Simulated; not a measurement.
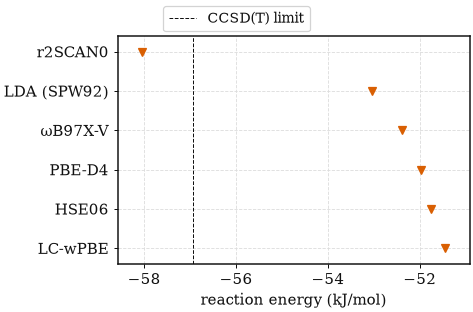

Electronic reaction energy of SiPH₅O (OP[SiH3]) + CH₅AlF₂Si (FC[SiH](F)[AlH2]) → AlSiPH₆O (O[P]([AlH2])[SiH3]) + CH₄F₂Si (FC[SiH2]F) (SMILES in brackets) at several levels (functionals in def2-TZVPP unless a basis is named), isolated molecules at PBE0-D4 triple-zeta geometries, minima by their frequencies, no zero-point or thermal terms. The line is frozen-core CCSD(T) at the basis limit (MP2 extrapolated from triple and quadruple zeta, plus CCSD(T) less MP2 in a smaller set). No dispersion term is added to r2SCAN0, HSE06 and LC-wPBE.

What range do the values span, the line included?

Answer. From −58.1 kJ/mol (r2SCAN0) to −51.4 kJ/mol (LC-wPBE).

What do zero-point energy and temperature add?

Answer. Zero-point change 0.6 kJ/mol; at 298.15 K and 1 bar the CCSD(T) limit plus thermal terms gives an enthalpy of reaction of −56.8 and a free energy of −55.4 kJ/mol (harmonic PBE0-D4 modes, ideal gas).

Caveats: one conformer of each flexible molecule.
